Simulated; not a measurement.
## Electronic structure of CH$_{3}$AlClF···CH$_{4}$ in real space

Input

```
crystal:
  periodic: [false, false, false]
  atoms:
    - {symbol: Al, position_ang: [-1.273393, -0.156100, 0.070399]}
    - {symbol: C, position_ang: [1.293881, 0.518147, 1.155197]}
    - {symbol: C, position_ang: [-0.482977, -0.645655, -1.619243]}
    - {symbol: F, position_ang: [-1.518365, -1.275985, 1.257568]}
    - {symbol: H, position_ang: [0.656707, 1.304213, 0.736499]}
    - {symbol: Cl, position_ang: [-2.222481, 1.691263, 0.365286]}
    - {symbol: H, position_ang: [1.974486, 0.149887, 0.390112]}
    - {symbol: H, position_ang: [0.718900, -0.313612, 1.573604]}
    - {symbol: H, position_ang: [1.854507, 0.967343, 1.974428]}
    - {symbol: H, position_ang: [0.030434, 0.201522, -2.079621]}
    - {symbol: H, position_ang: [0.227599, -1.467585, -1.506865]}
    - {symbol: H, position_ang: [-1.259198, -0.973438, -2.317461]}
basis:
  gaussian: {orbitals: def2-TZVPP}
hamiltonian: {xc: pbe0, dispersion: d4}
output: {orbitals: {seedname: orbitals}}
```

Command:

```sh
dft run in.yaml --threads 8 --pin off --events-out ev --progress --plain --max-ram 19148MiB
```

The product side of a reaction path; geometry: PBE0-D4/def2-TZVP.

These are results of RKS PBE0-D4/def2-TZVPP, not measurements.

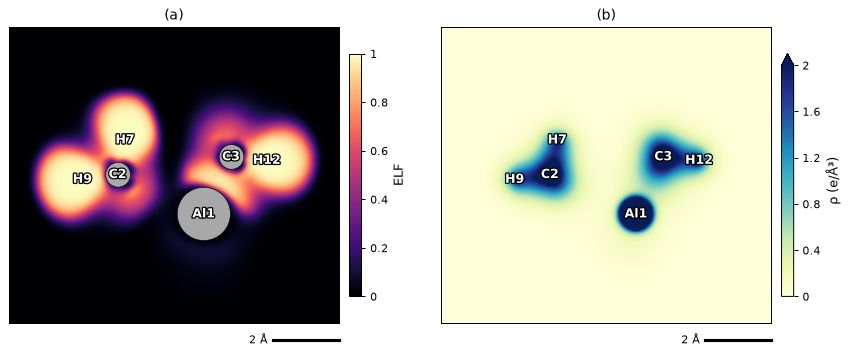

Figure 1. (a) ELF; (b) electron density on the plane of atoms Al1, C3 and H12. Grey discs cover the atomic cores in the ELF map.

> Interpret the plot.

- The plane passes through Al, C and H nuclei.
- C2···Al1 (2.87 Å): the density falls to about 0.08 e/Å³ on the way; the ELF peaks at about 0.65 in the valence shell of C, 0.8 Å from its nucleus, and is about 0.20 at the midpoint.
- C–Al (1.93 Å): ρ is about 0.76 e/Å³ halfway; the ELF peaks at about 0.95 between the atoms (a shared but strongly polarised pair).
- C–H (1.09 Å): ρ at the midpoint is about 2 e/Å³; the ELF climbs to about 1 towards the hydrogen, as it does in any bond to H; a covalent bond by its length.

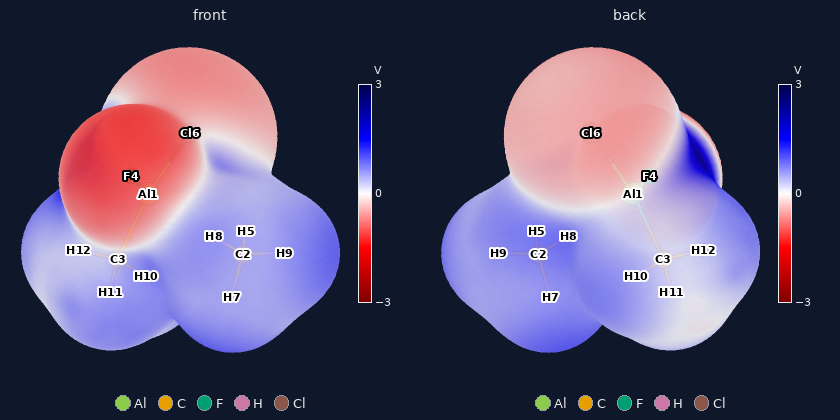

Figure 2. The electrostatic potential painted on the density surface at 0.001 e/bohr³, seen from the front and from behind; the colour scale runs from red (negative) to blue (positive).

> Describe the electrostatic potential map.

The most negative region (about −1.2 V, or −28 kcal/mol for a unit charge) lies over F4, the most positive (about +2.2 V, or +51 kcal/mol for a unit charge) over Al1.

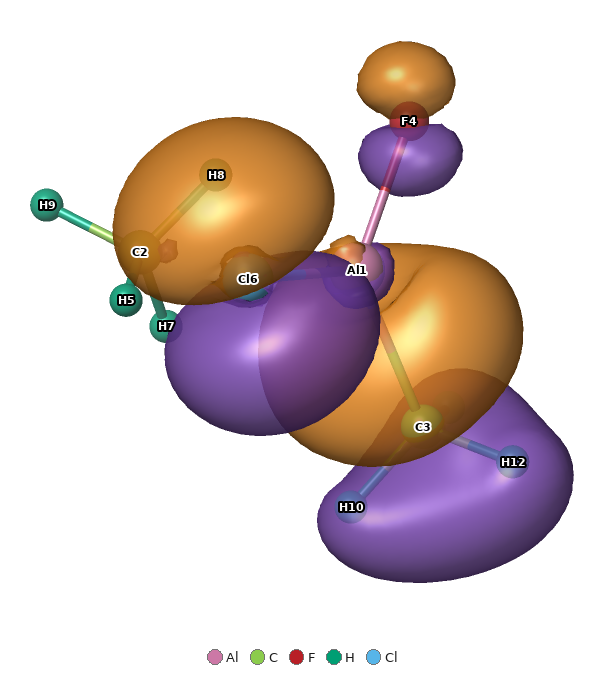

Figure 3. The HOMO at ±0.08 Å⁻³ᐟ² (orange and purple are the two phases), seen at an oblique angle.

> Describe this orbital and give its energy.

It lies mainly on C3 (about 35 %), Cl6 (about 35 %) and Al1 (about 15 %). Its energy is −8.80 eV.

A run of the PBE0-D4/def2-TZVPP calculation behind this (12 atoms in its input) needed 1.7 s on 8 threads of Arm Neoverse V2. The host was shared, and the program was a development build.
